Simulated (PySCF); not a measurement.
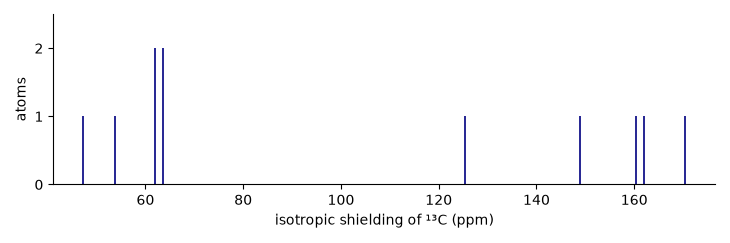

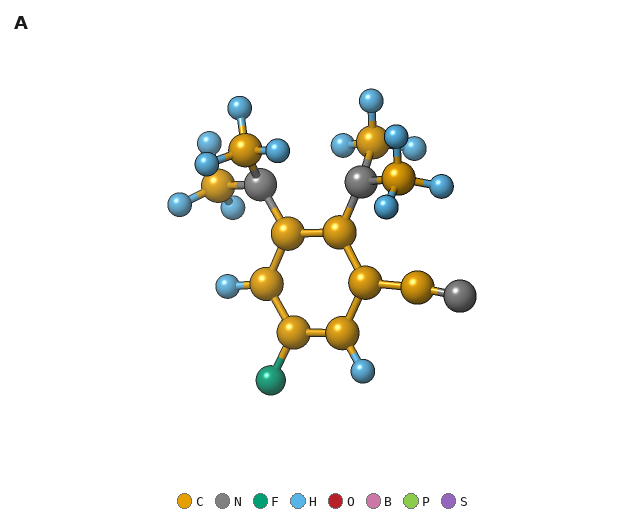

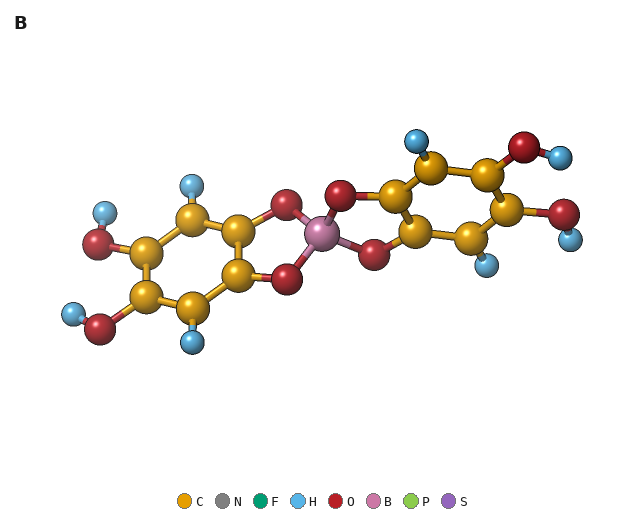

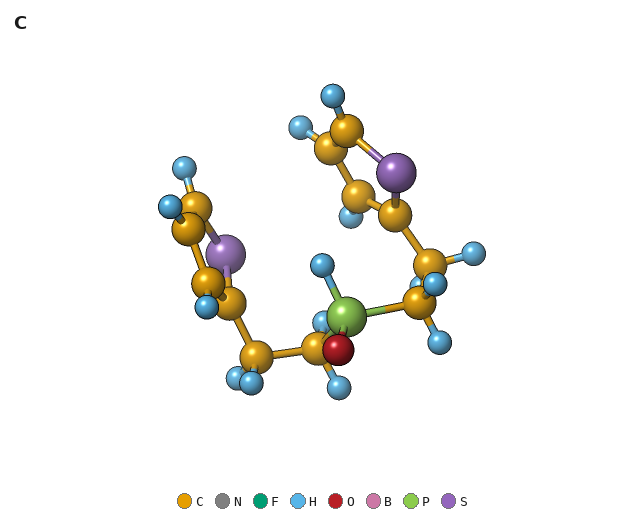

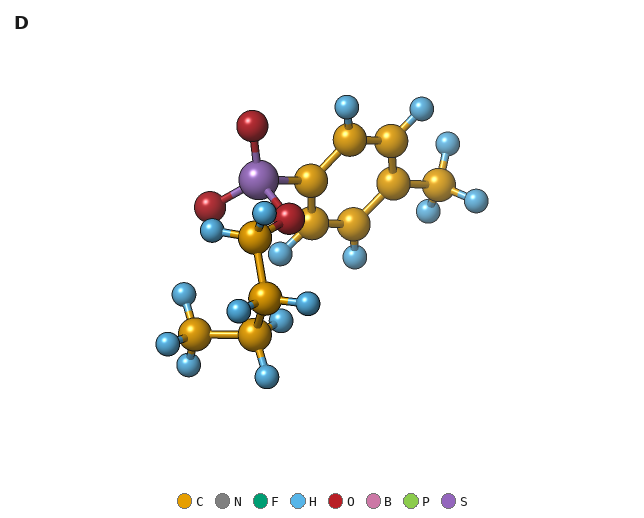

The sticks are computed shieldings of one of the molecules, for one fixed geometry (GFN2-xTB) with near-equal lines merged to their mean. Low shielding means a high chemical shift. Method: GIAO KT3/pcSseg-1 NMR shielding, non-relativistic, gas phase (PySCF 2.14.0).

**Which molecule gives this pattern?**

D, `CCCCOS(=O)(=O)c1ccc(C)cc1`. Its 11 C atoms give lines at 47.3, 53.8, 61.9 (2 atoms), 63.6 (2 atoms), 125.3, 149.0, 160.4, 162.1, 170.4 ppm.

The geometry is semi-empirical. Around B, P such bond lengths and angles can be off by a tenth of an ångström or more and by several degrees, and values that hang on the shape move with them.

Time and hardware: 4 timed runs behind this (KT3/pcSseg-1 NMR shielding; inputs of 29 to 31 atoms) took 33 to 68 s of wall time each, on one thread of Arm Neoverse N1 or Arm Neoverse V1. The hosts were shared with other jobs, which can slow a run.
